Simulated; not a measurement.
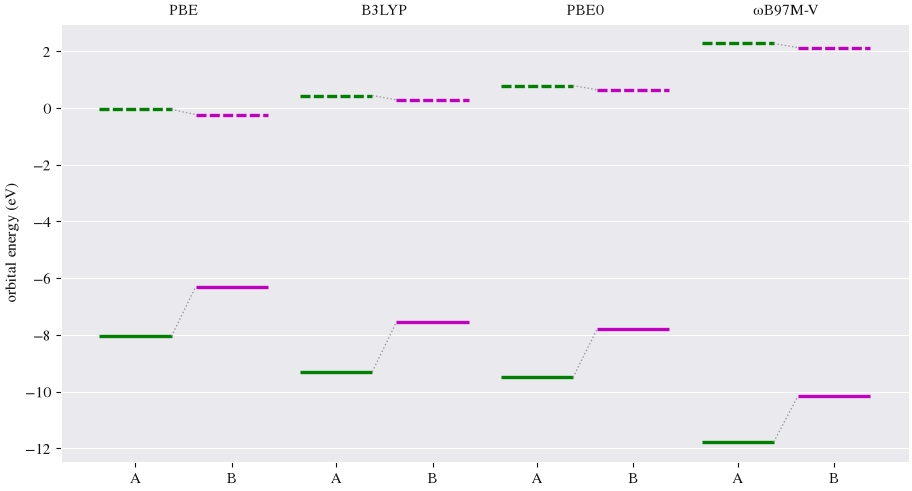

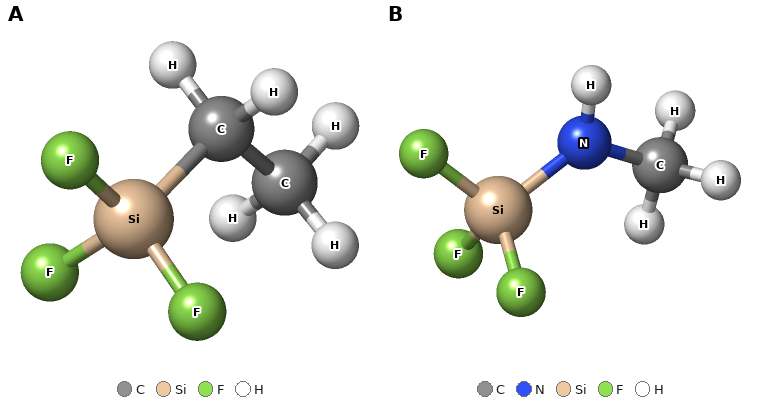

One change: A, C₂H₅F₃Si (SMILES CC[Si](F)(F)F), becomes B, CH₄F₃NSi (SMILES CN[Si](F)(F)F). C₂H₅ on Si is replaced by CH₄N (bound through N). HOMO (solid) and LUMO (dashed) computed in def2-TZVPP at PBE0-D4/def2-TZVP geometries, both minima by their frequencies, gas phase. Empty levels above zero depend strongly on the basis.

### What does the change do to HOMO and LUMO?

PBE: the HOMO rises by 1.75 eV, the LUMO falls by 0.18 eV, and the separation goes from 8.00 to 6.07 eV. B3LYP: the HOMO rises by 1.75 eV, the LUMO falls by 0.15 eV, and the separation goes from 9.74 to 7.84 eV. PBE0: the HOMO rises by 1.71 eV, the LUMO falls by 0.14 eV, and the separation goes from 10.29 to 8.44 eV. ωB97M-V: the HOMO rises by 1.61 eV, the LUMO falls by 0.14 eV, and the separation goes from 14.05 to 12.29 eV.

### Do the functionals agree on the effect?

They agree on the direction for both levels; the HOMO shift lies between 1.61 and 1.75 eV and the LUMO shift between −0.18 and −0.14 eV, while the separations themselves differ by up to 6.2 eV between functionals.
